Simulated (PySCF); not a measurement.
# C₄H₇ClOS: a tour of settings, part 2 of 2

PySCF 2.14.0. Atoms count from 0.

## 5. Nuclear shieldings: PW91/pcSseg-1

Job settings and geometry (Å):

```
{"job": {"kind": "nmr", "xc": "PW91", "basis": "pcSseg-1", "pop": false}, "charge": 0, "multiplicity": 1}
C     -2.430647    -0.243396     0.247269
C     -1.033095     0.176808     0.532439
C     -0.129359     0.595207    -0.335513
Cl    -0.379936     0.795685    -2.030600
S      1.546222     1.092808     0.226074
C      2.367889    -0.387152    -0.517298
O      1.534661     0.864203     1.667882
H     -3.123152     0.377111     0.814706
H     -2.658447    -0.158677    -0.811952
H     -2.576331    -1.275763     0.563154
H     -0.704042     0.131142     1.563714
H      1.917915    -1.284328    -0.107581
H      3.418742    -0.342120    -0.251255
H      2.248903    -0.342002    -1.593159
```

Method: GIAO PW91/pcSseg-1 NMR shielding, non-relativistic, gas phase.

Log:

```text
coarse grid: 13024 points
cycle   1  E = -1089.7111161363  dE =  1.025e+00  |g| = 1.094e+00  |ddm| = 3.736e+00
cycle   2  E = -1086.5991094601  dE =  3.112e+00  |g| = 3.622e+00  |ddm| = 8.518e+00
cycle   3  E = -1089.8570616373  dE = -3.258e+00  |g| = 5.800e-01  |ddm| = 8.241e+00
cycle   4  E = -1089.9269040398  dE = -6.984e-02  |g| = 3.198e-01  |ddm| = 1.108e+00
cycle   5  E = -1089.9498779092  dE = -2.297e-02  |g| = 8.636e-02  |ddm| = 3.927e-01
cycle   6  E = -1089.9514088329  dE = -1.531e-03  |g| = 3.624e-02  |ddm| = 1.201e-01
cycle   7  E = -1089.9516628665  dE = -2.540e-04  |g| = 1.708e-02  |ddm| = 3.981e-02
cycle   8  E = -1089.9517278072  dE = -6.494e-05  |g| = 5.037e-03  |ddm| = 2.098e-02
cycle   9  E = -1089.9517327774  dE = -4.970e-06  |g| = 1.941e-03  |ddm| = 5.683e-03
final grid: 117136 points
cycle  10  E = -1090.0236741692  dE = -2.558e-06  |g| = 1.675e-02  |ddm| = 3.751e-02
cycle  11  E = -1090.0233221129  dE =  3.521e-04  |g| = 4.362e-02  |ddm| = 7.225e-02
cycle  12  E = -1090.0237251667  dE = -4.031e-04  |g| = 7.090e-03  |ddm| = 6.081e-02
cycle  13  E = -1090.0237356625  dE = -1.050e-05  |g| = 1.362e-03  |ddm| = 8.124e-03
cycle  14  E = -1090.0237361056  dE = -4.430e-07  |g| = 6.119e-04  |ddm| = 2.104e-03
cycle  15  E = -1090.0237361992  dE = -9.361e-08  |g| = 1.374e-04  |ddm| = 6.491e-04
cycle  16  E = -1090.0237362032  dE = -4.072e-09  |g| = 3.610e-05  |ddm| = 1.758e-04
cycle  17  E = -1090.0237362035  dE = -3.017e-10  |g| = 1.203e-05  |ddm| = 5.408e-05
converged SCF energy = -1090.0237362035

GIAO shielding tensors (ppm)
atom      isotropic    diamagn.    paramagn.     s11        s22        s33       span
  0 C      164.357     246.880     -82.523    144.406    169.678    178.988     34.583
  1 C       54.712     254.844    -200.132    -60.496     44.741    179.891    240.387
  2 C       23.681     264.807    -241.126    -67.925     64.486     74.481    142.406
  3 Cl     738.141    1148.974    -410.833    512.067    787.498    914.857    402.789
  4 S      139.189    1053.491    -914.302     -7.219     27.517    397.268    404.487
  5 C      131.897     253.979    -122.081    100.111    114.135    181.445     81.334
  6 O      233.968     399.279    -165.312     28.927    253.067    419.909    390.981
  7 H       29.588      27.140       2.448     25.367     26.920     36.479     11.113
  8 H       29.037      30.215      -1.178     23.849     31.232     32.028      8.179
  9 H       29.706      28.544       1.162     25.517     27.124     36.478     10.961
 10 H       24.836      33.691      -8.854     21.559     22.844     30.105      8.546
 11 H       29.624      32.056      -2.431     26.487     29.164     33.222      6.735
 12 H       29.185      28.772       0.413     26.455     26.934     34.165      7.710
 13 H       29.009      30.900      -1.891     24.524     29.496     33.007      8.482
```

Run time: 45 s. Hardware: 1 thread of Intel Xeon Platinum 8488C, shared host; peak memory 0.69 GiB.

This run: δ C2 157.8, C1 126.8, C5 49.6, C0 17.1, H10 6.82, H11 2.38 ppm (means over like atoms).

## 6. Nuclear shieldings: OPBE/6-31G*

Same as in step 5 but for these lines:

```diff
@@ -1,2 +1,2 @@
-{"job": {"kind": "nmr", "xc": "PW91", "basis": "pcSseg-1", "pop": false}, "charge": 0, "multiplicity": 1}
+{"job": {"kind": "nmr", "xc": "OPBE", "basis": "6-31G*", "pop": true}, "charge": 0, "multiplicity": 1}
 C     -2.430647    -0.243396     0.247269
```

Method: GIAO OPBE/6-31G* NMR shielding, non-relativistic, gas phase.

Log:

```text
coarse grid: 13024 points
cycle   1  E = -1089.8885049043  dE =  9.886e-01  |g| = 9.713e-01  |ddm| = 3.998e+00
cycle   2  E = -1087.3310019517  dE =  2.558e+00  |g| = 3.316e+00  |ddm| = 6.959e+00
cycle   3  E = -1090.0341030507  dE = -2.703e+00  |g| = 4.547e-01  |ddm| = 6.562e+00
cycle   4  E = -1090.0785541035  dE = -4.445e-02  |g| = 2.491e-01  |ddm| = 9.462e-01
cycle   5  E = -1090.0937447096  dE = -1.519e-02  |g| = 5.923e-02  |ddm| = 3.363e-01
cycle   6  E = -1090.0946054450  dE = -8.607e-04  |g| = 2.163e-02  |ddm| = 8.707e-02
cycle   7  E = -1090.0947004895  dE = -9.504e-05  |g| = 1.006e-02  |ddm| = 2.533e-02
cycle   8  E = -1090.0947246655  dE = -2.418e-05  |g| = 3.083e-03  |ddm| = 1.369e-02
cycle   9  E = -1090.0947268208  dE = -2.155e-06  |g| = 1.003e-03  |ddm| = 3.944e-03
final grid: 117136 points
cycle  10  E = -1089.9968946994  dE =  3.117e-05  |g| = 2.818e-02  |ddm| = 7.839e-02
cycle  11  E = -1089.9958935871  dE =  1.001e-03  |g| = 7.049e-02  |ddm| = 1.461e-01
cycle  12  E = -1089.9970602642  dE = -1.167e-03  |g| = 1.326e-02  |ddm| = 1.136e-01
cycle  13  E = -1089.9971011135  dE = -4.085e-05  |g| = 1.956e-03  |ddm| = 1.493e-02
cycle  14  E = -1089.9971020906  dE = -9.770e-07  |g| = 7.803e-04  |ddm| = 3.089e-03
cycle  15  E = -1089.9971022646  dE = -1.740e-07  |g| = 1.337e-04  |ddm| = 1.006e-03
cycle  16  E = -1089.9971022686  dE = -3.999e-09  |g| = 4.761e-05  |ddm| = 2.347e-04
cycle  17  E = -1089.9971022692  dE = -6.453e-10  |g| = 1.015e-05  |ddm| = 8.086e-05
converged SCF energy = -1089.9971022692

GIAO shielding tensors (ppm)
atom      isotropic    diamagn.    paramagn.     s11        s22        s33       span
  0 C      179.429     250.356     -70.928    162.846    183.407    192.034     29.188
  1 C       82.801     256.000    -173.200    -16.300     74.366    190.336    206.636
  2 C       58.269     267.749    -209.480    -14.900     89.051    100.657    115.557
  3 Cl     785.583    1148.336    -362.753    575.796    834.354    946.599    370.803
  4 S      221.654    1052.300    -830.646     82.489    115.005    467.467    384.978
  5 C      154.356     259.272    -104.916    127.103    140.555    195.409     68.306
  6 O      264.361     394.544    -130.183     65.905    284.843    442.336    376.431
  7 H       30.565      28.845       1.720     26.419     27.988     37.288     10.868
  8 H       29.927      30.364      -0.437     24.660     32.160     32.961      8.301
  9 H       30.677      29.631       1.046     26.574     28.216     37.242     10.667
 10 H       25.762      32.217      -6.455     22.482     24.255     30.549      8.066
 11 H       30.408      32.314      -1.906     27.127     30.000     34.096      6.969
 12 H       30.220      30.106       0.114     27.347     28.006     35.308      7.960
 13 H       30.107      31.239      -1.131     25.581     30.693     34.047      8.466
```

Run time: 35 s. Hardware: 1 thread of Intel Xeon Platinum 8488C, shared host; peak memory 0.64 GiB.

Key values: δ C2 137.9, C1 113.4, C5 41.8, C0 16.7, H10 6.63, H11 2.14 ppm (means over like atoms).

## 7. Side by side: NMR shifts

Shifts (ppm) of some atoms, chosen among heavy atoms and hydrogens apart, means over like atoms, with basis size and wall time:

```
          run     C2     C1    C5    C0   H10   H11     O6  functions  time
PBE0/pcSseg-1  154.7  131.5  48.0  16.5  6.97  2.42   75.3        168  31 s
PW91/pcSseg-1  157.8  126.8  49.6  17.1  6.82  2.38  102.2        168  45 s
  OPBE/6-31G*  137.9  113.4  41.8  16.7  6.63  2.14   56.8        120  35 s
```

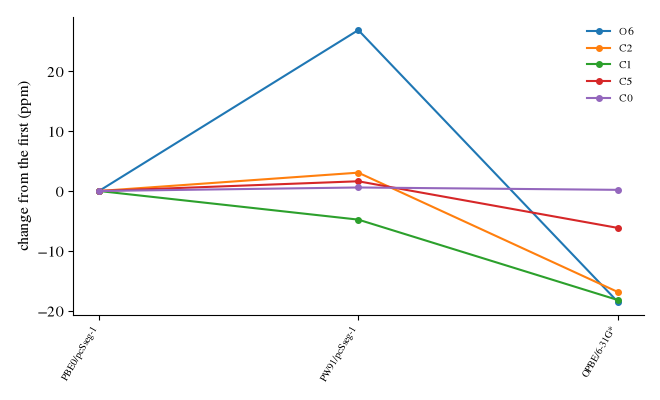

How five of the tabulated atoms move from run to run.

## 8. Outcome

What follows sums up all 2 parts.

| quantity | value |
| --- | --- |
| 13C shifts against TMS (PBE0/pcSseg-1) | 154.7, 131.5, 48.0, 16.5 ppm |
| 1H shifts against TMS (PBE0/pcSseg-1, means over atoms taken as alike) | 6.97, 2.42, 2.21 ppm |
| 35Cl shifts against HCl (PBE0/pcSseg-1) | 174 ppm |
| 33S shifts against CS2 (PBE0/pcSseg-1) | 334 ppm |
| 17O shifts against H2O (PBE0/pcSseg-1) | 75.3 ppm |
| potential on the surface of density 0.002 e/bohr³, 1st and 99th percentile | -1.85 V and 1.02 V |
| lowest singlet (PBE0/def2-SVPD) | 5.36 eV (232 nm), f = 0.079 |
| brightest single state of those computed | state 6, 6.53 eV, f = 0.121 |
| lowest triplet | 4.13 eV |
| range of the shift of O6 | 56.8 to 102.2 ppm |
| property runs in this session | 5, of which 1 failed and 0 gave unsound results |

Single values in the summary come from the first sound run of each kind (PBE0/pcSseg-1; PBE0/def2-SVPD), which need not be the best level. The most deshielded hydrogen is H10 (hydrogen on an alkene CH), at 6.97 ppm: olefinic region. By nearest atom (PBE0/pcSseg-1), the HOMO sits on O6 42 %; S4 25 % and the LUMO on C1, C2 about 28 % each; S4 10 %. The lowest singlet, at 5.36 eV, is HOMO→LUMO 0.91 and is bright; of the 6 states computed, the strongest absorption comes from state 6 at 6.53 eV (the last computed, so partners may be missing). The lowest triplet lies 1.23 eV below the lowest singlet (triplets in Tamm-Dancoff, singlets in full TDDFT). Among the atoms with a shift in every run: Across the 3 runs the shift of O6 moves most, between 56.8 (OPBE/6-31G*) and 102.2 ppm (PW91/pcSseg-1). Part of that comes from the computed reference.
